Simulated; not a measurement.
# SrBeBiO2: a single point and what it writes

One self-consistent run on SrBeBiO2 (a borrowed structure type, volume estimated), nothing relaxed, to see gap or metal, charges, bonding, and the stress on the cell.

Computed, not measured: unnamed code, DFT, PBEsol, no spin polarisation, plane waves, PAW.

**1. The structure**

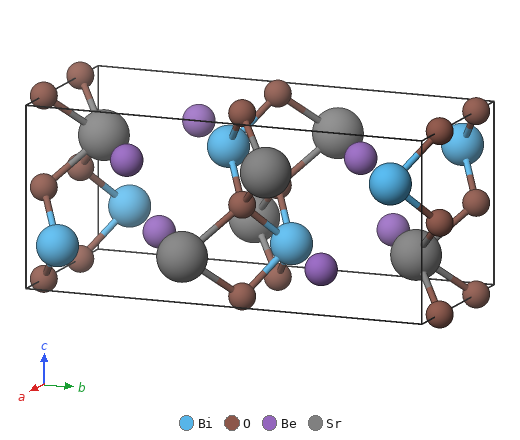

Viewed slightly off an axis; bismuth blue, oxygen brown, beryllium purple, strontium grey. The cell drawn here is the conventional one, which holds 2 of the cells typed in the input.

The structure is orthorhombic, space group Cmcm (No. 63). The conventional cell has a = 5.392 Å, b = 11.989 Å, c = 5.278 Å, α = 90.00°, β = 90.00°, γ = 90.00°. Bi (site symmetry m2m) is surrounded by 4 O at 2.10 Å. O (site symmetry 2) has 2 Bi at 2.10 Å and 2 Sr at 2.28 Å as nearest neighbours. Be (site symmetry m2m) is surrounded by 4 Sr at 3.13 to 3.23 Å and 4 Bi at 3.35 to 3.37 Å and 8 O at 3.50 to 3.58 Å. Sr (site symmetry m2m) has 4 O at 2.28 Å as nearest neighbours.

The coordinates stand in the input below.

The run starts from a saved solution of this cell (checkpoint.read), perhaps found on another mesh.

**2. The calculation**

input.yaml reads:

```yaml
crystal:
  lattice:
    - [5.391617, 0.0, 0.0]
    - [2.695809, -5.99429, 0.0]
    - [0.0, 0.0, -5.277944]
  atoms:
    - { symbol: Bi, position: [0.0796, 0.8408, 0.75] }
    - { symbol: Bi, position: [0.9204, 0.1592, 0.25] }
    - { symbol: O, position: [0.247, 0.0, 0.0] }
    - { symbol: O, position: [0.753, 0.0, 0.5] }
    - { symbol: O, position: [0.753, 0.0, 0.0] }
    - { symbol: O, position: [0.247, 0.0, 0.5] }
    - { symbol: Be, position: [0.7456, 0.5088, 0.75] }
    - { symbol: Be, position: [0.2544, 0.4912, 0.25] }
    - { symbol: Sr, position: [0.3943, 0.2114, 0.75] }
    - { symbol: Sr, position: [0.6057, 0.7886, 0.25] }
  symmetry: { tolerance: 0.0003 }
kpoints:
  mp_grid: { grid: [7, 7, 6], shift: [0, 0, 0] }
  band_path:
    path:
      - [0.0, 0.0, 0.0]
      - [0.0, -0.5, 0.0]
      - [0.39887173, -0.30056414, 0.0]
      - [0.60112827, 0.30056414, 0.0]
      - [0.0, 0.0, 0.0]
      - [0.0, 0.0, -0.5]
      - [0.60112827, 0.30056414, -0.5]
      - [0.39887173, -0.30056414, -0.5]
      - [0.0, -0.5, -0.5]
      - [0.0, -0.5, 0.0]
      - [0.0, 0.0, 0.0]
    npoints: 6
magnetization:
  spin_polarized: false
scf:
  occupations: { method: fermi_dirac }
  lower_state_search: "off"
  max_iter: 200
hamiltonian:
  pseudopotentials: { kind: paw }
  xc: pbesol
basis:
  ecutwfc: 420
  fft_grid_basis: typed
output:
  forces: true
  stress: true
  eigenvalues: true
  bader: true
  populations: true
  elf: true
  write_potential: true
  volumetric_format: npy
  dos:
    e_range: [-12, 8]
    de: 0.05
    projected: { site_lists: { Be: [Be], Bi: [Bi], O: [O], Sr: [Sr] } }
checkpoint:
  read: saved_state
```

The program printed (excerpt; [...] marks lines left out):

```text
Warning: checkpoint.read: basis.xc_grid differs: saved 1, current 2 (points along each axis for each point of the dense box; where the key is left out runs that use forces, runs that use the stress, dielectric runs by a finite field, finite-displacement phonons, runs of [...]
Warning: RAYON_NUM_THREADS=1 ignored (pool sized by the plan → 1); use --threads N
[...]
Pseudopotentials: kind: paw
Pseudopotential: Bi, paw, valence charge 15, recommended cutoff 420 eV (normal), Bi.paw
Pseudopotential: O, paw, valence charge 6, recommended cutoff 420 eV (normal), O.paw
Pseudopotential: Be, paw, valence charge 2, recommended cutoff 420 eV (normal), Be.paw
Pseudopotential: Sr, paw, valence charge 10, recommended cutoff 420 eV (normal), Sr.paw
Functional definition: PBEsol
[...]
Crystal: 10 atoms, lattice volume = 170.577 Å³
Basis set: ecut = 420 eV, 3301 PW (Γ), exchange–correlation on 80×90×72 points (8 copies of the dense FFT grid, shifted against one another)
Bands: 49, of which v1, the nominal top of the filled ones, is band 39 counted from 1 (38 counted from 0)
Symmetry: 8 space group operations
Space group: Cmcm (ITA 63), of the structure as read, at distance tolerance 1.7e-3 Å
k-points: 64 of 294
[...]
SCF iter   1: F=—  HF=-33888.966059 eV  |F-HF|=—  |Δ(HF+E_count)|=         —  Δρ=7.86e-4  dr2=1.54e-3  ethr=1.94e-6  ⟨swp⟩=3.0  Hψ=23987  notcnv=0
[...]
SCF iter   7: F=-33888.966094 eV  HF=-33888.966094 eV  |F-HF|=5.16e-9  |Δ(HF+E_count)|=   1.63e-8  Δρ=1.78e-6  dr2=9.38e-9  ethr=1.28e-10  ⟨swp⟩=11.3  Hψ=24010  notcnv=0
[...]
NSCF: frozen V_eff on 61 k-points
SCF converged after 7 iterations
Free energy (F): -33888.966094 eV
[...]
E sigma→0 (E₀):  -33888.912622 eV
Entropy (-TS):   -0.106945 eV (-10.694 meV/atom)
Fermi energy:    9.970617 eV
[...]
--- Forces (eV/Å), atoms counted from 1 ---
  atom   1  Bi    -0.00000019     4.56646188     0.00000000
  atom   2  Bi     0.00000019    -4.56646188     0.00000000
  atom   3  O      0.13765291     0.00000001     0.00000000
  atom   4  O     -0.13765291    -0.00000001     0.00000000
  atom   5  O     -0.13765291    -0.00000001     0.00000000
  atom   6  O      0.13765291     0.00000001     0.00000000
  atom   7  Be    -0.00000001     0.12926793     0.00000000
  atom   8  Be     0.00000001    -0.12926793     0.00000000
[...]
--- Stress (GPa, compression-positive) ---
       18.687221       0.000000       0.000000
        0.000000      14.675576       0.000000
        0.000000       0.000000      22.740449
  P = ⅓ Tr σ = 18.7011 GPa (187.011 kbar)
--- Band table (eV; the first three rows and the last of 64) ---
[...]
--- Löwdin populations: 10 sites ---
  site symbol       q [e]
     0     Bi     14.0609
     1     Bi     14.0609
     2      O      6.9872
     3      O      6.9872
     4      O      6.9872
     5      O      6.9872
     6     Be      1.5238
     7     Be      1.5238
     8     Sr      8.5081
     9     Sr      8.5081
  spilling = 0.023916 (of n_electrons = 78.000000)
--- Bader charges: 10 sites ---
  site symbol  charge [e]  shift [e]
     0     Bi      1.4715     0.0033
     1     Bi      1.4715     0.0033
     2      O     -1.2480     0.0015
     3      O     -1.2480     0.0015
     4      O     -1.2480     0.0015
     5      O     -1.2480     0.0015
     6     Be     -0.3612     0.0000
     7     Be     -0.3612     0.0000
     8     Sr      1.3856     0.0003
     9     Sr      1.3856     0.0003
  estimated error of the sums over rays = 3.0e-4 e
```

Wall time 2.2 min (1 thread of an x86-64 CPU, shared host); peak memory 0.75 GiB.

**3. Forces and stress**

The largest forces, with each atom's nearest neighbour:

| atom | force (eV/Å) | nearest | distance (Å) | direction |
| --- | --- | --- | --- | --- |
| Bi1 | 4.566 | O3 | 2.10 | (others are as near) |
| Bi2 | 4.566 | O3 | 2.10 | (others are as near) |
| Sr10 | 2.036 | O3 | 2.28 | (others are as near) |
| Sr9 | 2.036 | O3 | 2.28 | (others are as near) |
| O5 | 0.138 | Bi1 | 2.10 | (others are as near) |
| O6 | 0.138 | Bi1 | 2.10 | (others are as near) |
| O4 | 0.138 | Bi1 | 2.10 | (others are as near) |
| O3 | 0.138 | Bi1 | 2.10 | (others are as near) |

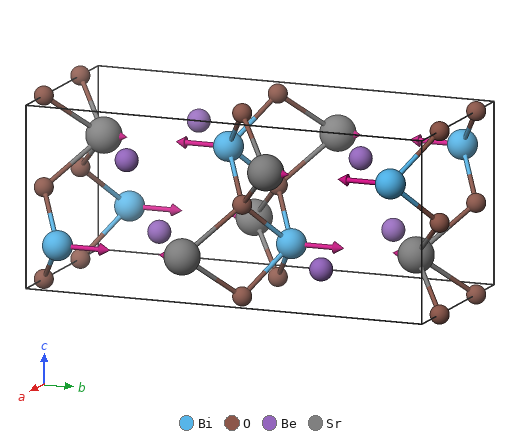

Forces as arrows; the longest is 4.57 eV/Å.

Diagonalising the stress gives 14.68, 18.69, 22.74 GPa, so P = 18.70 GPa (positive in compression).

**4. The band path (bands.tsv)**

From bands.tsv, levels at the corners of the path, in eV from the Fermi level:

| point | band 38 | band 39 | band 40 | band 41 | band 42 | band 43 |
| --- | --- | --- | --- | --- | --- | --- |
| Γ | -1.55 | -0.60 | -0.48 | 0.50 | 0.91 | 1.18 |
| Y | -1.62 | -1.04 | -0.55 | 0.90 | 1.04 | 1.76 |
| C0 | -1.71 | 0.09 | 0.31 | 0.40 | 0.86 | 1.02 |
| Σ0 | -1.71 | 0.09 | 0.31 | 0.40 | 0.86 | 1.02 |
| Γ | -1.55 | -0.60 | -0.48 | 0.50 | 0.91 | 1.18 |
| Z | -1.98 | 0.39 | 0.39 | 0.74 | 0.74 | 1.54 |
| A0 | -2.67 | 0.11 | 0.11 | 0.62 | 0.62 | 2.78 |
| E0 | -2.67 | 0.11 | 0.11 | 0.62 | 0.62 | 2.78 |
| T | -2.40 | 0.12 | 0.12 | 0.48 | 0.48 | 1.13 |
| Y | -1.62 | -1.04 | -0.55 | 0.90 | 1.04 | 1.76 |
| Γ | -1.55 | -0.60 | -0.48 | 0.50 | 0.91 | 1.18 |

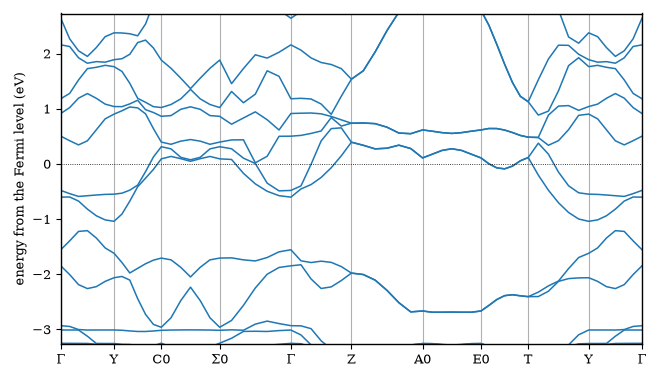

Bands along the path (those far from the Fermi level are not drawn).

**5. States by energy**

Counts of states in windows (eV from the Fermi level; tetrahedra), total and projected:

| from | to | total | Be s | Bi p | O p | Sr s |
| --- | --- | --- | --- | --- | --- | --- |
| -8.0 | -7.0 | 1.14 | 0.01 | 0.32 | 0.77 | 0.00 |
| -7.0 | -6.0 | 4.93 | 0.11 | 1.14 | 3.17 | 0.11 |
| -6.0 | -5.0 | 3.32 | 0.11 | 0.67 | 2.18 | 0.16 |
| -5.0 | -4.0 | 7.24 | 0.16 | 0.53 | 5.79 | 0.23 |
| -4.0 | -3.0 | 6.90 | 0.30 | 0.41 | 5.58 | 0.10 |
| -3.0 | -2.0 | 3.40 | 1.75 | 0.23 | 0.92 | 0.06 |
| -2.0 | -1.0 | 1.07 | 0.46 | 0.06 | 0.29 | 0.03 |
| -1.0 | 0.0 | 1.91 | 0.05 | 0.37 | 0.22 | 0.22 |
| 0.0 | 1.0 | 5.80 | 0.14 | 1.07 | 0.69 | 0.45 |
| 1.0 | 2.0 | 2.31 | 0.09 | 0.32 | 0.19 | 0.16 |
| 2.0 | 3.0 | 2.54 | 0.05 | 0.37 | 0.13 | 0.11 |
| 3.0 | 4.0 | 3.71 | 0.04 | 1.16 | 0.37 | 0.25 |

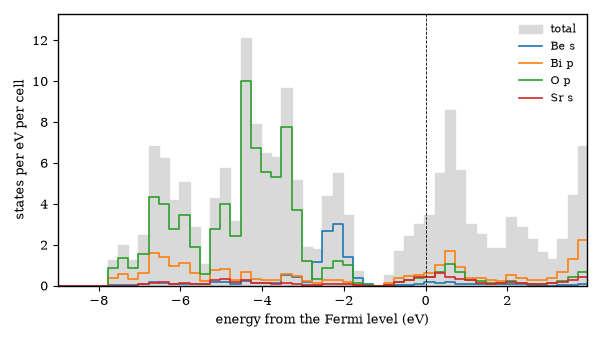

Total and projected density of states, in bins of 0.25 eV.

**6. Charges**

Gathered by element (positive charge: electrons given up):

| element | atoms | Bader charge (e) | Bader volume (Å³) | Löwdin charge (e) |
| --- | --- | --- | --- | --- |
| Bi | 2 | +1.47 | 21.0 | +0.94 |
| O | 4 | -1.25 | 11.8 | -0.99 |
| Be | 2 | -0.36 | 24.0 | +0.48 |
| Sr | 2 | +1.39 | 16.7 | +1.49 |

Löwdin charges rest on a small set of atomic orbitals that misses 2.4 % of the electrons, so they need not add up to the cell's charge and can differ from Bader's even in sign.

**7. Real-space fields**

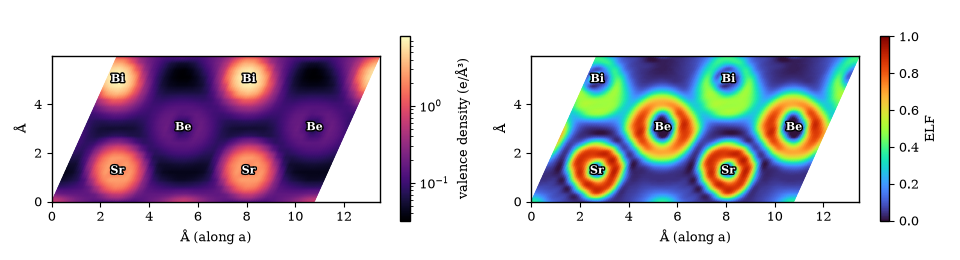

Valence density (left, log scale) and ELF (right) in the plane spanned by a and b at height 0.750 along c (axes of the input's cell); atoms within 0.2 Å are lettered, 2×1 cells. These are the smooth PAW fields, not the true ones near the nuclei.

Along short contacts, where the density is least:

| contact | length (Å) | minimum at (fraction) | density (e/Å³) | ELF |
| --- | --- | --- | --- | --- |
| Bi1–O3 | 2.104 | 0.53 | 0.723 | 0.27 |
| O3–Sr9 | 2.282 | 0.47 | 0.412 | 0.14 |
| Be7–Sr10 | 3.127 | 0.47 | 0.091 | 0.14 |
| Be7–Bi1 | 3.351 | 0.45 | 0.101 | 0.31 |

**8. Results**

| quantity | value |
| --- | --- |
| largest force | 4.566 eV/Å on Bi |
| pressure | 18.7 GPa |
| formation energy (elements from separate runs) | -0.67 eV/atom |
| character | metal |
| density of states, mean within 0.25 eV of the Fermi level | 3.2 per eV per cell |
| Bader charges | Bi +1.47, O -1.25, Be -0.36, Sr +1.39 e |

In words: Bands cross the Fermi level: a metal; within 0.25 eV of the Fermi level the density of states averages 3.2 per eV per cell. Forces reach 4.6 eV/Å, so the geometry is far from rest and the levels are not those of the relaxed cell. With forces up to 4.57 eV/Å (on Bi), a relaxation would move the atoms. The geometry is far from any minimum; its shortest contact is 2.10 Å. Bi loses most charge (+1.47 e on average) and O gains most (-1.25 e). Against the elements' reference phases (Bi A7 rhombohedral, O2 molecule, Be hcp, Sr fcc; separate runs with the same functional) the formation energy is -0.67 eV per atom, so it is bound against them, though other compounds may compete.
